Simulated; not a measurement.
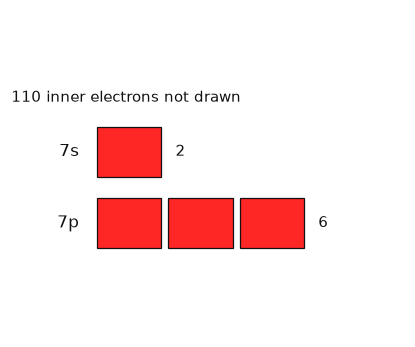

**Figure 1.** The outer shells as the input fills them: a box for each of the 2l + 1 orbitals, shaded by the share of the shell that is filled, with the electron count at the right.

**Run report: Og, atomic calculation**

System: a free Og atom in the configuration [Rn] 5f14 6d10 7s2 7p6.
Method: non-relativistic Kohn-Sham, PBE, spin-polarised, spherical densities, point nucleus (the in-house radial solver).

**The input**
```
Z 118
configuration [Rn] 5f14 6d10 7s2 7p6
relativity non-relativistic
functional pbe,pbe
spin polarised
nucleus point
```

Energies in input and log are in hartree, lengths in bohr.

**Log**
```
1s      1   1.0000       -6190.01200101
2s      1   1.0000       -1130.21513868
2p      1   3.0000       -1102.19382015
3s      1   1.0000        -310.84127645
3p      1   3.0000        -296.37502821
3d      1   5.0000        -269.31723943
4s      1   1.0000         -91.16665273
4p      1   3.0000         -83.92449993
4d      1   5.0000         -70.28424340
4f      1   7.0000         -51.01145778
5s      1   1.0000         -24.20446410
5p      1   3.0000         -20.93186473
5d      1   5.0000         -14.92983670
5f      1   7.0000          -7.06196472
6s      1   1.0000          -4.86703253
6p      1   3.0000          -3.66678316
6d      1   5.0000          -1.66283310
7s      1   1.0000          -0.54624026
7p      1   3.0000          -0.26878956
1s      2   1.0000       -6190.01200101
2s      2   1.0000       -1130.21513868
2p      2   3.0000       -1102.19382015
3s      2   1.0000        -310.84127645
3p      2   3.0000        -296.37502821
3d      2   5.0000        -269.31723943
4s      2   1.0000         -91.16665273
4p      2   3.0000         -83.92449993
4d      2   5.0000         -70.28424340
4f      2   7.0000         -51.01145778
5s      2   1.0000         -24.20446410
5p      2   3.0000         -20.93186473
5d      2   5.0000         -14.92983670
5f      2   7.0000          -7.06196472
6s      2   1.0000          -4.86703253
6p      2   3.0000          -3.66678316
6d      2   5.0000          -1.66283310
7s      2   1.0000          -0.54624026
7p      2   3.0000          -0.26878956
Etot -46329.84720073993
Ekin 46322.74913227443
Encl -109613.0238041702
Eh 17611.733395110838
Exc -651.3059239550031
err 2.328496575751779e-08
it 13
```

**Slater integrals of the outer shells (hartree)**

| integral | value |
| --- | --- |
| F0(7p,7p) | 0.3223 |
| F2(7p,7p) | 0.1763 |
| F0(7p,7s) | 0.3474 |
| G1(7p,7s) | 0.2330 |
| F0(7p,6d) | 0.3977 |
| F2(7p,6d) | 0.1241 |
| G1(7p,6d) | 0.0335 |
| G3(7p,6d) | 0.0319 |
| F0(7p,6p) | 0.4043 |
| F2(7p,6p) | 0.1048 |
| G0(7p,6p) | 0.0153 |
| G2(7p,6p) | 0.0218 |
| F0(7s,7s) | 0.3812 |
| F0(7s,6d) | 0.4575 |
| G2(7s,6d) | 0.0584 |
| F0(7s,6p) | 0.4676 |
| G1(7s,6p) | 0.0303 |
| F0(6d,6d) | 0.7110 |
| F2(6d,6d) | 0.3867 |
| F4(6d,6d) | 0.2649 |

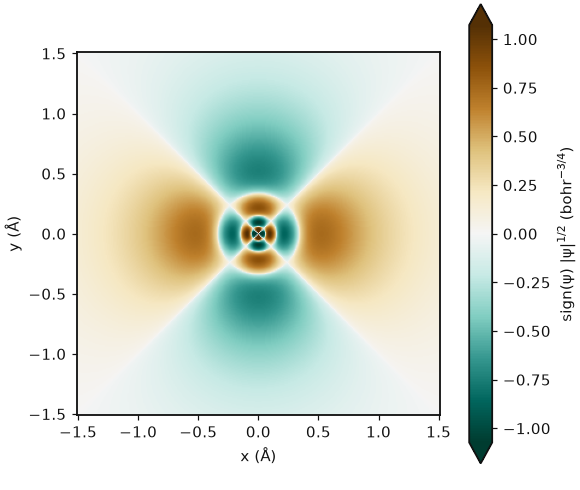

**Figure 2.** The 6d(x²−y²) orbital. In the xy plane through the nucleus, the colour gives the signed square root of ψ. (1 bohr = 0.529 Å.) The radial function comes from the spherical calculation and is multiplied by a real spherical harmonic; the overall sign is chosen so that the largest lobe of P(r) is positive. It has two nodal planes at 45° to x and y and 3 radial nodes, at r = 0.115, 0.284 and 0.639 bohr. The outermost maximum of P² lies at 1.14 bohr, ⟨r⟩ = 1.27 bohr, 90 % of the charge lies within 1.82 bohr, and the eigenvalue is −45.2 eV, with 10 electrons in the shell.

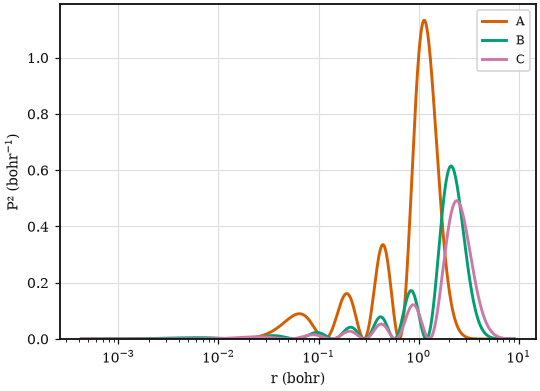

**Figure 3.** The radial probability densities P² of 7p, 7s and 6d. A is 6d; B is 7s; C is 7p. 6d: outer maximum at 1.14 bohr, ⟨r⟩ = 1.27 bohr, 3 nodes, eigenvalue −45.2 eV; 7s: outer maximum at 2.11 bohr, ⟨r⟩ = 2.36 bohr, 6 nodes, eigenvalue −14.9 eV; 7p: outer maximum at 2.40 bohr, ⟨r⟩ = 2.80 bohr, 5 nodes, eigenvalue −7.31 eV.

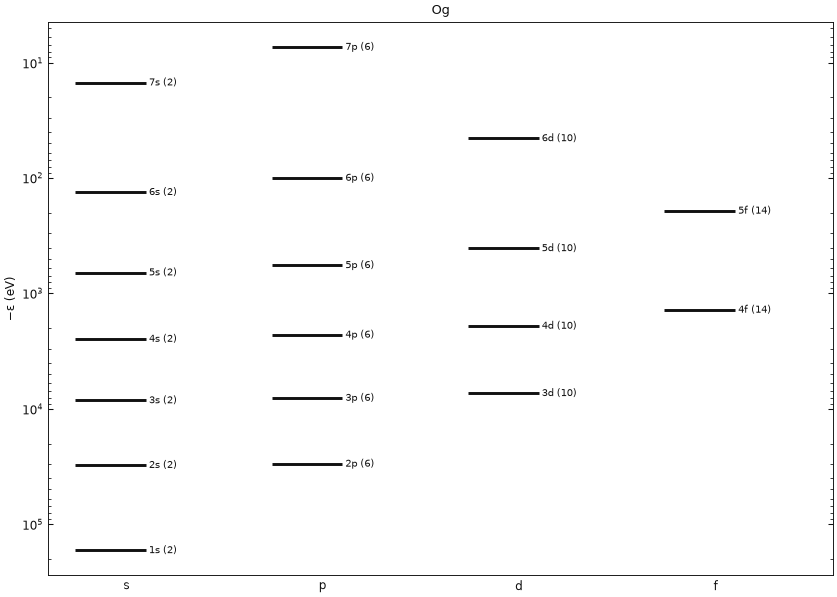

**Figure 4.** All occupied levels, on a logarithmic scale of binding energy, are drawn by angular momentum (occupations in brackets). The highest occupied level is 7p at −7.31 eV. The highest 3 occupied levels, from the top down, are 7p (−7.31 eV), 7s (−14.9 eV), 6d (−45.2 eV).

**Results in brief**

```
                       quantity                      value
                        outcome                  converged
                   total energy        −46329.8472 hartree
                 kinetic energy         46322.7491 hartree
        electron–nucleus energy       −109613.0238 hartree
                 Hartree energy         17611.7334 hartree
    exchange–correlation energy        −651.305924 hartree
radius at density 0.001 e/bohr³                  4.90 bohr
                 SCF iterations                         13
                       hardware  1 CPU thread, shared host
```

**Remarks**

Relativity is left out, which matters for an atom this heavy.

Cost: the run behind this needed 0.45 s (wall time) on one thread (processor not recorded).
